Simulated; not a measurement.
# k-point convergence of GW for Al2Se3 (alpha (ferroelectric) quintuple layer)

Aim: the G0W0 gap of Al2Se3 (alpha (ferroelectric) quintuple layer) on a series of meshes, at fixed bands and cutoff.

Main program and level: unnamed code; G0W0 on PBE, plane waves, PAW; PAW set soft_1.

**1. The starting structure**

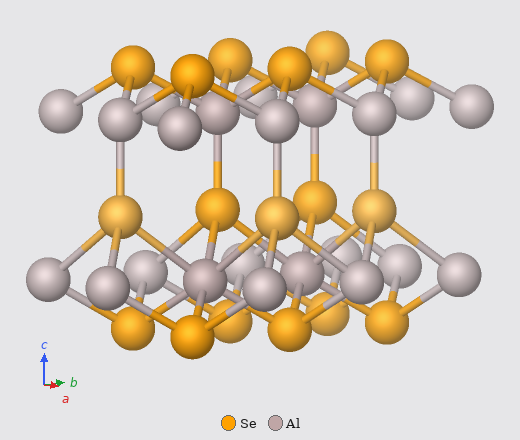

Start, viewed from the side, with the c axis up; selenium orange, aluminium light grey. 1×2×1 cells are drawn. Some periodic images of atoms are drawn too.

The cell holds 5 atoms: 3 Se and 2 Al. Cell: a = 3.790 Å, b = 3.790 Å, c = 35.700 Å, α = 90.0°, β = 90.0°, γ = 120.0°. Vacuum lies along c.

The structure was relaxed with PBE. The runs that relaxed it are not among those shown. The Coulomb interaction is cut off across the vacuum.

**2. The 3×3×1 mesh**

G0W0 replaces the xc potential by the self-energy, built once from these orbitals. Only a window of levels is corrected, while the sums run over the empty bands that the input names. This step takes PAW set soft_1 files.

Input file input.yaml:

```yaml
crystal:
  lattice:
    - [3.7897032775, 0.0, 0.0]
    - [-1.8948516388, 3.2819793111, 0.0]
    - [0.0, 0.0, 35.7]
  atoms:
    - { symbol: Se, position: [0.0, 0.0, 0.587686756] }
    - { symbol: Al, position: [0.3333333333, 0.6666666667, 0.5559933346] }
    - { symbol: Se, position: [0.3333333333, 0.6666666667, 0.490792555] }
    - { symbol: Al, position: [0.6666666667, 0.3333333333, 0.4464901811] }
    - { symbol: Se, position: [0.0, 0.0, 0.412313244] }
  periodic: [true, true, false]
kpoints:
  mp_grid: { grid: [3, 3, 1] }
hamiltonian:
  xc: pbe
  pseudopotentials: { kind: paw, paw: { folder: soft_1 } }
scf:
  occupations: { method: fixed }
gw:
  n_empty_bands: 245
  ecut_chi: 39.0
  qp_bands: [v2, c2]
  qp_kpoints: band_edges
  screening: { model: contour_deformation }
```

On the command line:

```sh
> dft run input.yaml --threads 4 --pin off --max-ram 17510MiB --backend cpu --events-out ev --progress --plain --runs-dir out
```

Numbers of over 12 decimals in the logs are rounded to 6 here.

Log:

```text
Engine: dft, aarch64-unknown-linux-gnu
Pseudopotentials: kind: paw
Pseudopotential: Se, paw, valence charge 16, recommended cutoff 420 eV (normal), soft_1/Se.paw
Pseudopotential: Al, paw, valence charge 3, recommended cutoff 420 eV (normal), soft_1/Al.paw
Functional definition: PBE
  parameter kappa = 0.804
  parameter beta = 0.066725
  exchange = pbe_x(kappa = kappa, mu = beta*pi^2/3)
  correlation = pbe_c(beta = beta)
Crystal: 5 atoms, lattice volume = 444.027 Å³
Basis set: ecut = 420 eV, 8687 PW (Γ)
Bands: 33, of which v1, the nominal top of the filled ones, is band 27 counted from 1 (26 counted from 0)
Symmetry: 6 space group operations
Space group: P3m1 (ITA 156), of the structure as read, at distance tolerance 7.6e-5 Å
k-points: 3 of 9 (time reversal used)
Non-local potential: Se, projectors of the file, l = 0: 2, l = 1: 2, l = 2: 3, l = 3: 1
Non-local potential: Al, projectors of the file, l = 0: 2, l = 1: 2, l = 2: 1
PAW form: soft (Blöchl's): semilocal exchange-correlation on the pseudo side does not see the compensation charge
PAW one-centre angular grid: Se, 590 points (default); XC on 64 Gauss nodes
PAW one-centre angular grid: Al, 110 points (default); XC on 64 Gauss nodes
Initial density: superposition of atomic densities (neutral atoms: chi_scale 0, normalization atom)
Initial wavefunctions: pseudopotential atomic-orbital guess
Functional: x = pbe(κ = 0.804, μ = 0.219515), c = pbe(β = 0.066725)
SCF iter   1: F=—  HF=-17486.564192 eV  |F-HF|=—  |Δ(HF+E_count)|=         —  Δρ=1.82e-2  dr2=2.98e0  ethr=3.10e-3  ⟨swp⟩=7.0  Hψ=413  notcnv=0  defer=10
preconditioner: auto → Resta (q_TF=auto, 1.920 Å⁻¹)  ε∞=1.8  [insulator: Δε(μ)=2.889 eV  Ē_g=9.954 eV  n_scr=26 (ndim 8)  ℏωp=8.6 eV  f_vac=0.715  ε∞_Penn≈1.8  vacuum switching on, ρ_ref=7.2e-3 e/Å³]
SCF iter   2: F=—  HF=-17486.231927 eV  |F-HF|=—  |Δ(HF+E_count)|=   3.32e-1  Δρ=9.98e-3  dr2=3.89e0  ethr=3.10e-3  ⟨swp⟩=5.0  Hψ=215  notcnv=0  defer=11
SCF iter   3: F=—  HF=-17486.134912 eV  |F-HF|=—  |Δ(HF+E_count)|=   9.70e-2  Δρ=7.67e-3  dr2=1.87e0  ethr=3.10e-3  ⟨swp⟩=4.0  Hψ=171  notcnv=0  defer=12
SCF iter   4: F=—  HF=-17485.959878 eV  |F-HF|=—  |Δ(HF+E_count)|=   1.75e-1  Δρ=4.26e-3  dr2=4.91e-1  ethr=3.10e-3  ⟨swp⟩=2.3  Hψ=143  notcnv=0  defer=12
SCF iter   5: F=—  HF=-17485.900224 eV  |F-HF|=—  |Δ(HF+E_count)|=   5.97e-2  Δρ=1.03e-3  dr2=1.59e-2  ethr=9.10e-4  ⟨swp⟩=3.3  Hψ=147  notcnv=0  defer=12
SCF iter   6: F=—  HF=-17485.898530 eV  |F-HF|=—  |Δ(HF+E_count)|=   1.69e-3  Δρ=2.47e-4  dr2=6.37e-4  ethr=2.95e-5  ⟨swp⟩=3.7  Hψ=160  notcnv=0  defer=12
SCF iter   7: F=—  HF=-17485.898556 eV  |F-HF|=—  |Δ(HF+E_count)|=   2.63e-5  Δρ=1.09e-4  dr2=6.32e-5  ethr=1.18e-6  ⟨swp⟩=3.0  Hψ=154  notcnv=0  defer=12
SCF iter   8: F=—  HF=-17485.898583 eV  |F-HF|=—  |Δ(HF+E_count)|=   2.70e-5  Δρ=4.98e-5  dr2=1.64e-5  ethr=1.17e-7  ⟨swp⟩=3.0  Hψ=153  notcnv=0  defer=12
SCF iter   9: F=—  HF=-17485.898590 eV  |F-HF|=—  |Δ(HF+E_count)|=   7.21e-6  Δρ=1.53e-5  dr2=1.59e-6  ethr=3.04e-8  ⟨swp⟩=2.7  Hψ=136  notcnv=0  defer=12
SCF iter  10: F=—  HF=-17485.898591 eV  |F-HF|=—  |Δ(HF+E_count)|=   1.22e-6  Δρ=3.81e-6  dr2=1.21e-7  ethr=2.94e-9  ⟨swp⟩=3.0  Hψ=147  notcnv=0  defer=12
SCF iter  11: F=-17485.898591 eV  HF=-17485.898591 eV  |F-HF|=1.30e-9  |Δ(HF+E_count)|=   8.55e-8  Δρ=1.09e-6  dr2=1.39e-8  ethr=1.85e-10  ⟨swp⟩=16.7  Hψ=552  notcnv=0
SCF 1 converged in 11 iterations: F = -17485.898591 eV  dr2 = 1.39e-8
[...]
NSCF: frozen V_eff on 3 k-points
G₀W₀ screening: q 1/3
[... further progress lines ...]
NSCF: frozen V_eff on 1 k-points
SCF converged after 11 iterations
Free energy (F): -17485.898591 eV
Harris-Foulkes:  -17485.898591 eV  (|F-HF|=1.30e-9)
Internal energy: -17485.898591 eV  (E = F + TS)
E sigma→0 (E₀):  -17485.898591 eV
Fermi energy:    -5.615779 eV
--- Per-component energies (eV) ---
  E_band       = -1829.737912
  E_kinetic    = 380.690419
  E_local      = -135917.771822  (includes V_loc(G=0)·N_el)
  E_nonlocal   = -1045.298804
  E_hartree    = 67827.094011
  E_xc         = -331.823617
  E_vxc        = -330.966551  (∫ρ·V_xc dr)
  E_paw        = -7328.317854  (= ΣΔE_a)
  E_vpaw       = -570.578250  (= ΣTr[D̂ρ^β])
  E_aug_tail   = -0.001101  (compensation charges beyond the density's cutoff)
  E_ewald      = 58929.530177
  E_smearing   = -0.000000  (= −TS)
  E_closure    = 0.000000  (closes the sum)
  Σ components = -17485.898591   (vs F -17485.898591, Δ=0.00e0)
--- Band table (eV) ---
  k-point 0: bands = [... 23 lower, -5.9690, -5.9690, -5.6158, -5.6158, -3.8217, -2.5367 (-2.5367°), -1.5957 (-1.5959°), -1.2559, ... 2 higher]
  k-point 1: bands = [... 23 lower, -7.5931, -7.2090, -6.3335, -5.7956, -3.5492, -2.8994, -2.2144, -0.8395 (-0.8395°), ... 2 higher]
  k-point 2: bands = [... 23 lower, -8.2177, -8.0594, -7.4361, -5.8743, -3.3151, -2.3091, -0.8120, -0.6842, ... 2 higher]
  ° read free of the cell's end (the report's vacuum.weakly_bound_levels)
--- G₀W₀: contour deformation, 6 samples at zero and on the imaginary axis and 1 off it, 9 q-points, 245 empty bands' worth ---
  eigenvalues of the whole cell's RPA ε∞ on this k-mesh (on a slab, of 1 + 4πα/V) = 1.2177, 3.6525, 3.6525; static W/v taken at q = 0 is 0.427436
  bands read: the sum over 272 bands ends inside a degenerate multiplet in 1 slot, whose members it reads at an even weight; the widest, k=0: bands 272 to 273 (counted from 1) at 1/2 each
  gw.qp_kpoints: band_edges: 3 of 3 stored k-points solved, in 1 pass; an edge of the gap read off the rows below is read off those points alone
    ik  band        ε_KS         Σx   Σc(E_QP)       V_xc       Z   E_QP_lin       E_QP  E_QP is
     0    26     -5.6158   -17.7623     2.4660   -15.0033  0.7477    -5.9108    -5.9088  root
     0    27     -5.6158   -17.7623     2.4660   -15.0033  0.7477    -5.9108    -5.9088  root
     0    28     -3.8217    -8.5153    -3.4805   -12.6833  0.7707    -3.1232    -3.1343  root
     0    29     -2.5367    -8.0018    -3.6974   -12.4021  0.7678    -1.8221    -1.8338  root
     1    26     -6.3335   -16.3460     2.3046   -13.7494  0.7350    -6.6280    -6.6254  root
     1    27     -5.7956   -17.4166     2.3890   -14.7537  0.7491    -6.0713    -6.0695  root
     1    28     -3.5492    -6.7679    -3.5835   -10.9106  0.7678    -2.9828    -2.9900  root
     1    29     -2.8994    -7.4201    -3.5788   -11.6381  0.7667    -2.2504    -2.2602  root
     2    26     -7.4361   -16.5808     2.4411   -13.8340  0.7211    -7.7377    -7.7419  root
     2    27     -5.8743   -16.7282     2.3065   -14.1368  0.7422    -6.1614    -6.1593  root
     2    28     -3.3151    -6.5383    -3.4166   -10.4011  0.7702    -2.8648    -2.8690  root
     2    29     -2.3091    -8.2817    -3.5141   -12.5060  0.7644    -1.5860    -1.5989  root
```

Run time: 32 s. Hardware: 4 threads of Arm Neoverse V1, shared host; peak memory 2 GiB.

This step gave:

```yaml
bands_summed: 272
plane_waves_in_the_screening_matrix: 211
q_points_in_the_mesh: 9
g0w0_gap_on_the_mesh: 2.774 eV
k_of_the_valence_top: 0, 0, 0
k_of_the_conduction_bottom: 0, 0, 0
starting_gap_on_the_mesh: 1.794 eV
z_at_the_valence_top: 0.7477
z_at_the_conduction_bottom: 0.7707
least_direct_g0w0_gap_on_the_computed_points: 2.774 eV
```

The gap on the mesh goes from 1.79 eV to 2.77 eV, a correction of +0.98 eV. Between the two edge states, bare exchange in place of the xc potential would open the gap by 6.93 eV, and correlation takes back 5.95 eV.

**3. The 6×6×1 mesh**

Only the mesh changes. It samples the long-range screening, which converges on its own terms.

Edit input.yaml of step 2 so:

```diff
@@ -13,3 +13,3 @@
 kpoints:
-  mp_grid: { grid: [3, 3, 1] }
+  mp_grid: { grid: [6, 6, 1] }
 hamiltonian:
```

Log:

```text
[...]
Crystal: 5 atoms, lattice volume = 444.027 Å³
Basis set: ecut = 420 eV, 8687 PW (Γ)
Bands: 33, of which v1, the nominal top of the filled ones, is band 27 counted from 1 (26 counted from 0)
Symmetry: 6 space group operations
[...]
k-points: 7 of 36 (time reversal used)
[...]
SCF iter   1: F=—  HF=-17486.974191 eV  |F-HF|=—  |Δ(HF+E_count)|=         —  Δρ=1.73e-2  dr2=2.75e0  ethr=3.10e-3  ⟨swp⟩=7.1  Hψ=964  notcnv=0  defer=26
[...]
SCF iter  10: F=-17486.375425 eV  HF=-17486.375425 eV  |F-HF|=3.41e-8  |Δ(HF+E_count)|=   1.91e-7  Δρ=2.72e-6  dr2=9.09e-8  ethr=1.85e-10  ⟨swp⟩=17.7  Hψ=1479  notcnv=0
SCF 1 converged in 10 iterations: F = -17486.375425 eV  dr2 = 9.09e-8
[...]
NSCF: frozen V_eff on 7 k-points
G₀W₀ screening: q 1/7
[... further progress lines ...]
SCF converged after 10 iterations
Free energy (F): -17486.375425 eV
[...]
0    26     -5.6886   -17.4366     2.0330   -15.0040  0.7629    -6.0913    -6.0882  root
     0    27     -5.6886   -17.4366     2.0330   -15.0040  0.7629    -6.0913    -6.0882  root
     0    28     -3.8822    -8.7410    -3.0878   -12.7205  0.7904    -2.9763    -2.9906  root
     0    29     -2.5870    -8.3026    -3.2791   -12.4465  0.7874    -1.7077    -1.7222  root
     1    26     -6.3265   -16.5831     2.2037   -13.8571  0.7511    -6.8557    -6.8488  root
     1    27     -5.6275   -17.4410     2.0029   -15.0487  0.7654    -6.0197    -6.0169  root
     1    28     -2.9628    -8.2864    -3.3093   -12.5141  0.7820    -2.0261    -2.0443  root
     1    29     -2.1681    -7.7002    -3.4212   -11.9719  0.7758    -1.3006    -1.3175  root
[...]
6    26     -7.5077   -16.7192     2.3507   -13.8469  0.7371    -8.0376    -8.0292  root
     6    27     -5.9436   -16.8305     2.1800   -14.1532  0.7517    -6.4469    -6.4409  root
     6    28     -3.3622    -6.5218    -3.2364   -10.4176  0.7820    -2.6949    -2.7029  root
     6    29     -2.3642    -8.1669    -3.4123   -12.5262  0.7749    -1.3958    -1.4172  root
[key lines of the parts left out:]
Fermi energy:    -5.627485 eV
```

Elapsed: 2 min, on 4 threads; peak memory 2.7 GiB; 7.8 min of CPU time.

Numbers from this step:

* bands summed: 272
* plane waves in the screening matrix: 211
* q-points in the mesh: 36
* G0W0 gap on the mesh: 2.800 eV
* k of the valence top: 0, 0.1667, 0
* k of the conduction bottom: 0, -0.5, 0
* starting gap on the mesh: 1.702 eV
* Z at the valence top: 0.7654
* Z at the conduction bottom: 0.7861
* least direct G0W0 gap on the computed points: 3.098 eV

Against the run with 3×3×1 mesh, 245 empty bands, screening to 39 eV, PAW set soft_1 files, the gap moves by +0.03 eV, while the start moved by −0.09 eV. A band edge is found at another k point on this mesh.

**4. The 9×9×1 mesh**

Edit input.yaml of step 3 so:

```diff
@@ -13,3 +13,3 @@
 kpoints:
-  mp_grid: { grid: [6, 6, 1] }
+  mp_grid: { grid: [9, 9, 1] }
 hamiltonian:
```

Log:

```text
[...]
Crystal: 5 atoms, lattice volume = 444.027 Å³
Basis set: ecut = 420 eV, 8687 PW (Γ)
Bands: 33, of which v1, the nominal top of the filled ones, is band 27 counted from 1 (26 counted from 0)
Symmetry: 6 space group operations
[...]
k-points: 12 of 81 (time reversal used)
[...]
1    29     -2.0828    -8.3924    -3.3396   -12.6465  0.7814    -1.1508    -1.1684  root
[...]
11    26     -7.5112   -16.7302     2.3401   -13.8476  0.7393    -8.0630    -8.0537  root
    11    27     -5.9469   -16.8384     2.1665   -14.1539  0.7537    -6.4711    -6.4649  root
    11    28     -3.3646    -6.5196    -3.2160   -10.4182  0.7845    -2.6740    -2.6820  root
    11    29     -2.3667    -8.1556    -3.3979   -12.5270  0.7771    -1.3720    -1.3932  root
[key lines of the parts left out:]
SCF converged after 11 iterations
Free energy (F): -17486.384246 eV
Fermi energy:    -5.614962 eV
```

Elapsed: 7 min, on 4 threads; peak memory 2.8 GiB; 27 min of CPU time.

Numbers from this step:

```
bands summed                                 : 272
plane waves in the screening matrix          : 211
G0W0 gap on the mesh                         : 2.849 eV
k of the valence top                         : 0, 0.1111, 0
k of the conduction bottom                   : 0, 0.4444, 0
starting gap on the mesh                     : 1.722 eV
least direct G0W0 gap on the computed points : 3.123 eV
```

Against the run with 6×6×1 mesh, 245 empty bands, screening to 39 eV, PAW set soft_1 files, the gap moves by +0.05 eV. A band edge is found at another k point on this mesh.

**5. The meshes together**

Times are wall times on 4 threads of Arm Neoverse V1, shared host, good to a factor of about two.

| mesh | points | irreducible | start (eV) | G0W0 (eV) | shift (eV) | mean of 1 + 4πα/V (set by the cell height) | time |
| --- | --- | --- | --- | --- | --- | --- | --- |
| 3×3×1 | 9 | 3 | 1.794 | 2.774 | +0.980 | 2.84 | 32 s |
| 6×6×1 | 36 | 7 | 1.702 | 2.800 | +1.098 | 2.17 | 2 min |
| 9×9×1 | 81 | 12 | 1.722 | 2.849 | +1.128 | 2.10 | 7 min |

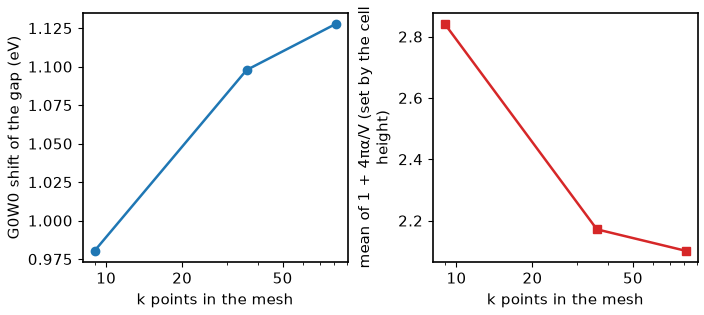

Shift and screening against the mesh.

**6. What came out**

| Property | Result |
| --- | --- |
| 3×3×1 | 2.774 eV (shift +0.980) |
| 6×6×1 | 2.800 eV (shift +1.098) |
| 9×9×1 | 2.849 eV (shift +1.128) |
| settings | PBE start, 245 empty bands, 39 eV |

The shift is +0.98 eV on 3×3×1 and +1.13 eV on 9×9×1. On 9×9×1 the edges lie at (0.000, 0.111, 0.000) and (0.000, 0.444, 0.000), on 6×6×1 at (0.000, 0.167, 0.000) and (0.000, 0.500, 0.000), so these two shifts belong to different pairs of states. The mean of 1 + 4πα/V (set by the cell height) ranges from 2.10 to 2.84 and ends at 2.10; the coarsest mesh overstates it. The starting gap changes too, by 0.09 eV, since the meshes hold different points and converge the density differently. From 9 to 81 points the time grows 13-fold. Bands and cutoff are modest here, so the values stand off the basis limit. Mesh or cutoff lie under what a gap needs, so these runs test behaviour and cost; their gaps are not to be quoted. The mesh in the plane is coarse for a sheet; gap and any exciton binding can still move on denser ones. The many-body steps are scalar-relativistic: spin-orbit coupling is not in them.

[Paths, hosts, dates, memory and timing lines, banners, echoed tables and standing remarks are left out of the program output.]

[Logs are printed without paths, hosts, clocks, repeated set-up lines and the standing remarks that a program may print on its own settings, such as how far it seeks lower states.]

[Runs of the session that timed out or met a known fault of the program may be left out.]

[Cells called generated may have been cut or substituted from an entry of the Crystallography Open Database or the Materials Project.]

[Hosts, paths, dates, database ids (printed as entryN), source tags and the programs' standing remarks are cut or masked in the printed files.]
